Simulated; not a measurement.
# CdRh2: a trial structure relaxed

Where does CdRh2 go from the start given, Hg2Rh type (P4/mmm, No. 123)?

Computed with an electronic-structure code (DFT PBE, scalar-relativistic, plane waves, PAW, unless a step's input says otherwise).

1 further run of the same task is left out (it didn't finish).

## Step 1: The structure to begin with

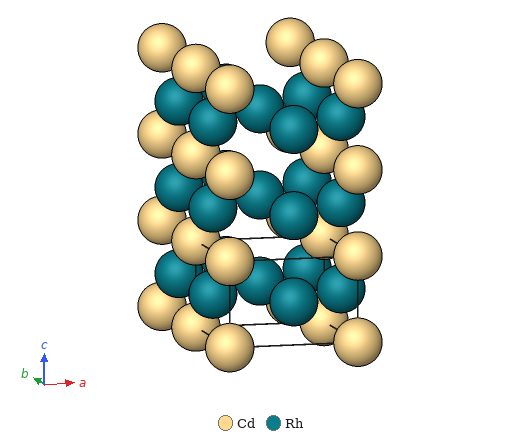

Start, viewed slightly off an axis; cadmium orange, rhodium blue. 1×2×3 cells are drawn. Atoms on the faces are drawn again on the opposite ones.

Coordinates:

```cif
data_structure
_symmetry_space_group_name_H-M 'P4/mmm'
_symmetry_Int_Tables_number 123
_cell_length_a 4.1959
_cell_length_b 4.1959
_cell_length_c 2.7640
_cell_angle_alpha 90.000
_cell_angle_beta 90.000
_cell_angle_gamma 90.000
_cell_volume 48.66
loop_
_atom_site_label
_atom_site_type_symbol
_atom_site_symmetry_multiplicity
_atom_site_Wyckoff_symbol
_atom_site_fract_x
_atom_site_fract_y
_atom_site_fract_z
_atom_site_occupancy
Cd1 Cd 1 a 0.00000 0.00000 0.00000 1
Rh1 Rh 2 e 0.00000 0.50000 0.50000 1
```

## Step 2: A first look at the start

Contents of input.yaml:

```yaml
crystal:
  lattice:
    - [4.1958582402, 0.0, 0.0]
    - [0.0, 4.1958582402, 0.0]
    - [0.0, 0.0, 2.7640481222]
  atoms:
    - { symbol: Cd, position: [0.0, 0.0, 0.0] }
    - { symbol: Rh, position: [0.0, 0.5, 0.5] }
    - { symbol: Rh, position: [0.5, 0.0, 0.5] }
basis:
  ecutwfc: 420
kpoints:
  mp_grid: { grid: [4, 4, 6] }
hamiltonian:
  xc: pbe
scf:
  occupations: { method: gaussian, width: 0.1 }
  lower_state_search: "off"
output:
  forces: true
  stress: true
  eigenvalues: true
```

On the command line:

```console
> dft run input.yaml --threads 1 --pin off --max-ram 2560MiB --backend cpu --events-out ev --progress --plain --runs-dir out
```

The log of the run, shortened:

```text
Warning: RAYON_NUM_THREADS=1 ignored (pool sized by the plan → 1); use --threads N
[...]
Pseudopotentials: kind: paw
Pseudopotential: Cd, paw, valence charge 20, recommended cutoff 420 eV (normal), Cd.paw
Pseudopotential: Rh, paw, valence charge 17, recommended cutoff 420 eV (normal), Rh.paw
Functional definition: PBE
[...]
Crystal: 3 atoms, lattice volume = 48.662 Å³
Basis set: ecut = 420 eV, 933 PW (Γ), exchange–correlation on 60×60×40 points (8 copies of the dense FFT grid, shifted against one another)
Bands: 33, of which v1, the nominal top of the filled ones, is band 27 counted from 1 (26 counted from 0)
Symmetry: 16 space group operations
Space group: P4/mmm (ITA 123), of the structure as read, at distance tolerance 3.7e-5 Å
[...]
SCF iter   7: F=-21056.740037 eV  HF=-21056.740037 eV  |F-HF|=5.37e-8  |Δ(HF+E_count)|=   4.76e-7  Δρ=2.15e-5  dr2=9.74e-8  ethr=1.85e-10  ⟨swp⟩=8.6  Hψ=3535  notcnv=0
[...]
SCF converged after 7 iterations
Free energy (F): -21056.740037 eV
[...]
E sigma→0 (E₀):  -21056.724397 eV
Entropy (-TS):   -0.031280 eV (-10.427 meV/atom)
Fermi energy:    18.160056 eV
[...]
--- Forces (eV/Å), atoms counted from 1 ---
  atom   1  Cd    -0.00000000     0.00000000     0.00000000
  atom   2  Rh     0.00000000     0.00000000     0.00000000
  atom   3  Rh    -0.00000000     0.00000000     0.00000000
[...]
--- Stress (GPa, compression-positive) ---
       28.364878       0.000000       0.000000
        0.000000      28.364878       0.000000
        0.000000       0.000000      40.104975
  P = ⅓ Tr σ = 32.2782 GPa (322.782 kbar)
--- Band table (eV; the first three rows and the last of 24) ---
[...]
```

Run time: 2.4 s. Hardware: 1 thread of Arm Neoverse V1, shared host; peak memory 0.32 GiB.

Read-out: pressure 32.3 GPa, largest force 0.00 eV/Å, gap on this mesh none (metal). Stress or forces are large, so a loose relaxation on a coarse mesh comes first.

[end of part 1 of 3]
